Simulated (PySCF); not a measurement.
# C4H12AlN (AlEt2(NH2)): what the fields show

```yaml
atoms:
  - { symbol: Al, position_ang: [-0.0224, -0.0275, 0.0095] }
  - { symbol: C, position_ang: [1.8415, -0.0574, 0.6420] }
  - { symbol: C, position_ang: [2.3967, -1.4252, 1.0391] }
  - { symbol: H, position_ang: [1.9224, 0.6485, 1.4905] }
  - { symbol: H, position_ang: [2.4703, 0.3963, -0.1475] }
  - { symbol: H, position_ang: [3.4494, -1.3785, 1.3655] }
  - { symbol: H, position_ang: [1.8248, -1.8731, 1.8685] }
  - { symbol: H, position_ang: [2.3534, -2.1435, 0.2037] }
  - { symbol: C, position_ang: [-0.9499, 1.6075, -0.5742] }
  - { symbol: C, position_ang: [-2.3927, 1.4303, -1.0479] }
  - { symbol: H, position_ang: [-0.3421, 2.0831, -1.3672] }
  - { symbol: H, position_ang: [-0.9100, 2.3305, 0.2629] }
  - { symbol: H, position_ang: [-2.8555, 2.3799, -1.3661] }
  - { symbol: H, position_ang: [-2.4605, 0.7398, -1.9047] }
  - { symbol: H, position_ang: [-3.0346, 1.0128, -0.2546] }
  - { symbol: N, position_ang: [-0.9183, -1.5655, -0.0379] }
  - { symbol: H, position_ang: [-1.8777, -1.6733, -0.3482] }
  - { symbol: H, position_ang: [-0.5512, -2.4677, 0.2445] }
```

Geometry: PBE0-D3(BJ)/def2-SVP.

Method: PBE0/pcSseg-1 Al:pcSseg-2, SCF density, gas phase, non-relativistic (PySCF).

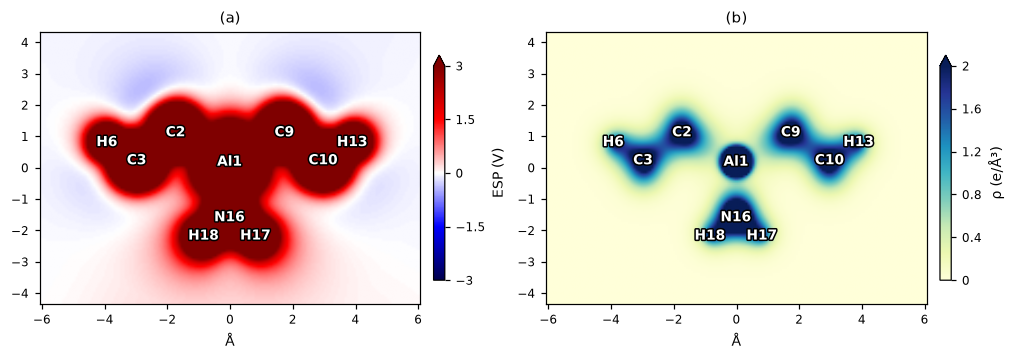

Figure 1. (a) electrostatic potential; (b) total electron density on the plane of atoms Al1, N16 and H18.

### Interpret the plot.

- The section cuts through Al, C, H and N sites.
- C–C (1.53 Å): ρ at the midpoint is about 1.6 e/Å³.
- Al–N (1.78 Å): the density is about 0.86 e/Å³ at the midpoint.
- C–Al (1.97 Å): the density is about 0.74 e/Å³ at the midpoint.
- N–H (1.01 Å): ρ is about 2.8 e/Å³ halfway.
- C–H (1.10 Å): ρ is about 1.9 e/Å³ halfway.
- In this plane, outside the dense part of the molecule, the potential is most negative (−0.4 V) near C2 and C9.

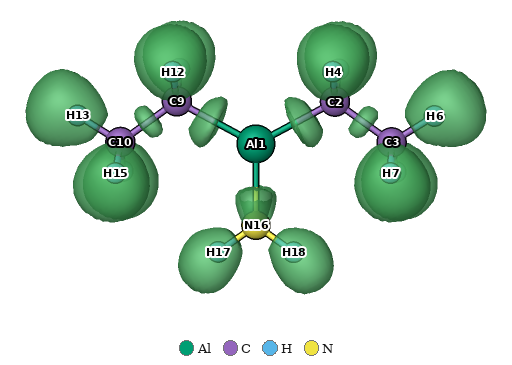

Figure 2. Isosurface of the electron localisation function at 0.85 (green), seen at a tilt. Core shells and regions of very low density are left out.

### Identify the bonds, lone pairs and shells in this picture.

The surface consists of two regions between bonded Al–C atoms (shared pairs), two regions between bonded C–C atoms (shared pairs), twelve regions around hydrogen nuclei and one lobe of the valence shell of N pointing towards Al. Along the contacts the grid gives the following. C–C (1.53 Å): the ELF peaks at about 0.95 between the atoms (a shared electron pair). Al–N (1.78 Å): the ELF peaks at about 0.90 in the valence shell of N, 0.7 Å from its nucleus, and is about 0.65 at the midpoint.

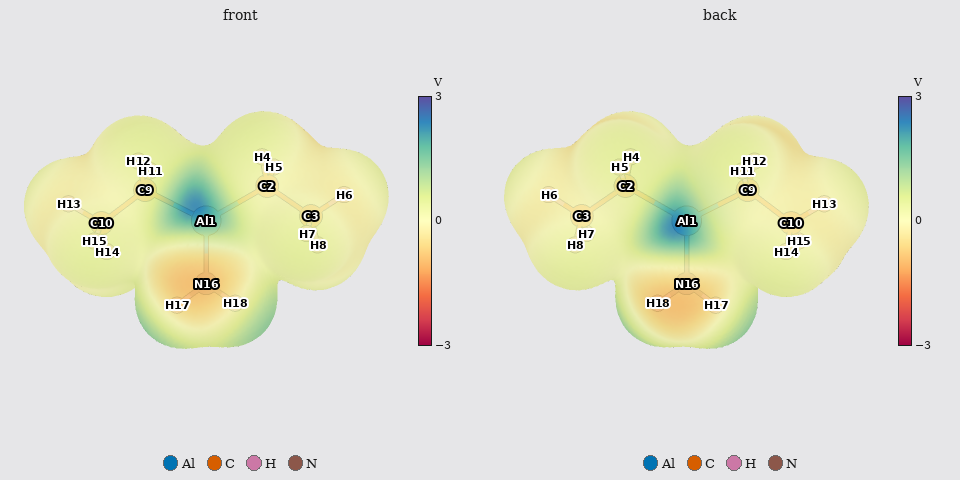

Figure 3. The molecular electrostatic potential painted on the density surface at 0.002 e/bohr³, seen from the front and from behind; the colour scale runs from red (negative) to blue (positive).

### Describe the electrostatic potential map.

The most negative region (about −0.9 V, or −21 kcal/mol for a unit charge) lies over N16, the most positive (about +2.2 V, or +51 kcal/mol for a unit charge) over Al1.

The PBE0/pcSseg-1 Al:pcSseg-2 NMR shielding run behind this (18 atoms in its input) took 36 s (wall time) on one thread of Arm Neoverse V1, with a peak memory of 1.1 GiB. The host was shared with other jobs, which can slow a run.
